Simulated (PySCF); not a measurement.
# What a change does: NMR shielding calculation on C$_{4}$H$_{8}$Si

System: C$_{4}$H$_{8}$Si, SMILES CC#CC[SiH3].
Method of run 1: GIAO PBE0/6-31G NMR shielding, non-relativistic, gas phase (PySCF 2.14.0).

The geometry comes from this level: PBE0-D3(BJ)/def2-SVP. Text and figures count atoms from 1; the logs count them from 0 in places.

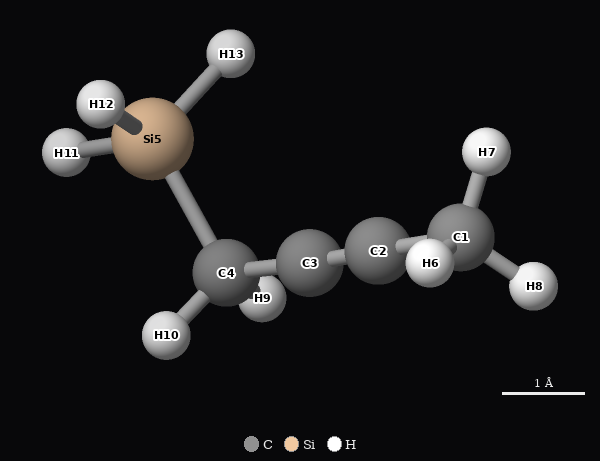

**Figure 1.** The structure as given in the input (ball-and-stick view, seen at a tilt; atoms are numbered from 1 in the order of the input). Bond lengths as drawn: C–C 1.21 to 1.45 Å, C–H 1.10 Å, C–Si 1.90 Å and H–Si 1.49 to 1.50 Å.

### Input, run 1
```
{"job": {"kind": "nmr", "xc": "PBE0", "basis": "6-31G", "pop": true}, "charge": 0, "multiplicity": 1}
C      2.759765     0.695946    -0.230686
C      1.482275     0.100590     0.128069
C      0.422461    -0.404234     0.434913
C     -0.874599    -0.959120     0.777365
Si    -2.277577     0.227182     0.297237
H      3.209758     1.216735     0.629250
H      2.645886     1.431152    -1.043045
H      3.476604    -0.068374    -0.569531
H     -1.040371    -1.921677     0.262797
H     -0.944386    -1.165547     1.859548
H     -3.594998    -0.369100     0.682209
H     -2.104258     1.528269     1.007950
H     -2.260727     0.461739    -1.176683
```

The first line tells a small driver script what to run in PySCF; the rest is the geometry in Å.

Command:
```bash
OMP_NUM_THREADS=1 python <driver script> task.json out
```

Hardware: 1 CPU thread, shared host.

### Output (run 1)
```
coarse grid: 10928 points
cycle   1  E = -446.2802683881  dE =  3.544e-01  |g| = 2.958e-01  |ddm| = 3.251e+00
cycle   2  E = -446.2859080726  dE = -5.640e-03  |g| = 2.676e-01  |ddm| = 7.107e-01
cycle   3  E = -446.3080477092  dE = -2.214e-02  |g| = 1.917e-02  |ddm| = 4.164e-01
cycle   4  E = -446.3081080537  dE = -6.034e-05  |g| = 1.270e-02  |ddm| = 3.718e-02
cycle   5  E = -446.3081508293  dE = -4.278e-05  |g| = 1.631e-03  |ddm| = 1.432e-02
cycle   6  E = -446.3081508462  dE = -1.683e-08  |g| = 1.663e-03  |ddm| = 3.887e-03
final grid: 99736 points
cycle   7  E = -446.2574812736  dE = -5.268e-06  |g| = 6.544e-03  |ddm| = 1.968e-02
cycle   8  E = -446.2574639376  dE =  1.734e-05  |g| = 1.055e-02  |ddm| = 1.865e-02
cycle   9  E = -446.2574914550  dE = -2.752e-05  |g| = 2.541e-03  |ddm| = 1.297e-02
cycle  10  E = -446.2574931376  dE = -1.683e-06  |g| = 1.260e-04  |ddm| = 2.713e-03
cycle  11  E = -446.2574931417  dE = -4.097e-09  |g| = 3.953e-05  |ddm| = 1.803e-04
cycle  12  E = -446.2574931421  dE = -4.237e-10  |g| = 5.874e-06  |ddm| = 5.409e-05
converged SCF energy = -446.2574931421

GIAO shielding tensors (ppm)
atom      isotropic    diamagn.    paramagn.     s11        s22        s33       span
  0 C      193.230     246.649     -53.419    185.691    185.821    208.177     22.486
  1 C      126.841     273.404    -146.563     49.823     56.646    274.054    224.232
  2 C      125.302     270.140    -144.838     46.825     51.837    277.243    230.418
  3 C      199.498     249.340     -49.842    188.880    192.700    216.913     28.033
  4 Si     484.942     881.304    -396.362    459.166    468.072    527.588     68.421
  5 H       30.821      28.109       2.712     25.912     29.126     37.426     11.514
  6 H       30.798      29.286       1.512     25.801     29.400     37.192     11.392
  7 H       30.836      27.931       2.905     25.901     28.986     37.621     11.720
  8 H       31.061      29.510       1.551     25.368     29.444     38.371     13.003
  9 H       31.070      29.141       1.929     25.366     29.448     38.396     13.029
 10 H       28.882      28.918      -0.036     25.249     26.551     34.846      9.597
 11 H       28.844      29.479      -0.634     25.546     27.265     33.723      8.177
 12 H       28.848      29.621      -0.773     25.556     27.247     33.741      8.185
```

Run 2 used a changed input.

### The two runs side by side

| quantity | run 1 | run 2 |
| --- | --- | --- |
| outcome | converged | converged |
| total energy (hartree) | −446.257493 | −441.129186 |
| HOMO (eV) | −6.75 | −4.91 |
| LUMO (eV) | 1.19 | 5.34 |
| dipole moment (D) | 0.50 | 0.25 |
| shielding of C1 (ppm) | 193.2 | 220.2 |
| shielding of C2 (ppm) | 126.8 | 170.4 |
| shielding of C3 (ppm) | 125.3 | 168.2 |
| shielding of C4 (ppm) | 199.5 | 230.8 |
| shielding of Si5 (ppm) | 484.9 | 582.4 |
| shielding of H11 (ppm) | 28.9 | 30.7 |
| shielding of H12 (ppm) | 28.8 | 30.7 |
| SCF iterations | 12 | 12 |
| basis functions | 65 | 37 |
| wall time (shared host) | 4.5 s | 2.5 s |

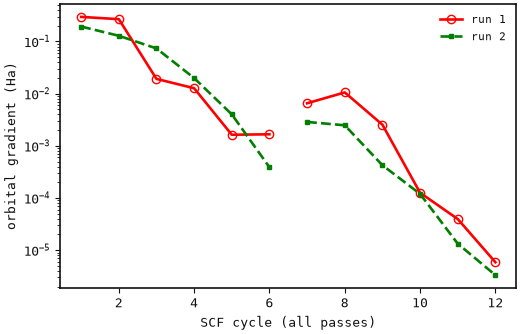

**Figure 2.** Convergence of the two runs: orbital gradient against the SCF cycle. A break in a curve parts two SCF passes (coarse and final grid). Run 1 takes 12 cycles in all, and run 2 takes 12.

Which change of the input explains these differences?

The change (lines with − go, lines with + come):
```diff
-"basis": "6-31G"
+"basis": "STO-3G"
```

The total energy of run 2 is 3218.1 kcal/mol higher, which measures the change of settings and not a stability. The HOMO goes from −6.75 to −4.91 eV. The LUMO goes from 1.19 to 5.34 eV. The dipole moment goes from 0.50 to 0.25 D. Of all shieldings, the largest change is that of Si5, by +97.5 ppm. The number of SCF iterations is the same. The basis functions go from 65 to 37.

### Output (run 2)
```
coarse grid: 10928 points
cycle   1  E = -441.1400184555  dE =  1.845e-01  |g| = 1.933e-01  |ddm| = 4.472e+00
cycle   2  E = -441.1503715437  dE = -1.035e-02  |g| = 1.285e-01  |ddm| = 5.388e-01
cycle   3  E = -441.1547426009  dE = -4.371e-03  |g| = 7.352e-02  |ddm| = 2.300e-01
cycle   4  E = -441.1561035747  dE = -1.361e-03  |g| = 1.988e-02  |ddm| = 9.032e-02
cycle   5  E = -441.1562088933  dE = -1.053e-04  |g| = 4.004e-03  |ddm| = 2.443e-02
cycle   6  E = -441.1562138426  dE = -4.949e-06  |g| = 3.882e-04  |ddm| = 5.523e-03
final grid: 99736 points
cycle   7  E = -441.1291828604  dE = -4.960e-06  |g| = 2.869e-03  |ddm| = 1.063e-02
cycle   8  E = -441.1291836541  dE = -7.937e-07  |g| = 2.473e-03  |ddm| = 7.149e-03
cycle   9  E = -441.1291854705  dE = -1.816e-06  |g| = 4.245e-04  |ddm| = 3.325e-03
cycle  10  E = -441.1291855169  dE = -4.642e-08  |g| = 1.198e-04  |ddm| = 5.272e-04
cycle  11  E = -441.1291855209  dE = -3.966e-09  |g| = 1.332e-05  |ddm| = 1.381e-04
cycle  12  E = -441.1291855209  dE = -5.093e-11  |g| = 3.321e-06  |ddm| = 2.015e-05
converged SCF energy = -441.1291855209

GIAO shielding tensors (ppm)
atom      isotropic    diamagn.    paramagn.     s11        s22        s33       span
  0 C      220.209     243.739     -23.531    213.315    213.614    233.697     20.382
  1 C      170.354     267.989     -97.635    115.162    120.791    275.110    159.948
  2 C      168.219     268.065     -99.846    109.894    116.804    277.959    168.065
  3 C      230.827     245.342     -14.515    218.381    225.518    248.581     30.199
  4 Si     582.446     868.616    -286.170    557.665    570.361    619.311     61.646
  5 H       31.406      28.940       2.466     26.380     28.620     39.219     12.839
  6 H       31.414      30.388       1.027     26.290     28.906     39.047     12.757
  7 H       31.407      28.755       2.652     26.344     28.513     39.364     13.021
  8 H       31.925      30.493       1.432     26.118     29.057     40.599     14.480
  9 H       31.928      29.786       2.143     26.114     29.059     40.612     14.497
 10 H       30.725      29.422       1.303     26.879     27.912     37.385     10.506
 11 H       30.671      31.663      -0.992     26.801     28.735     36.477      9.676
 12 H       30.674      32.165      -1.491     26.816     28.699     36.507      9.691
```

Hardware used for the timed runs behind this: one thread of Arm Neoverse V2. The machines were shared with other jobs.
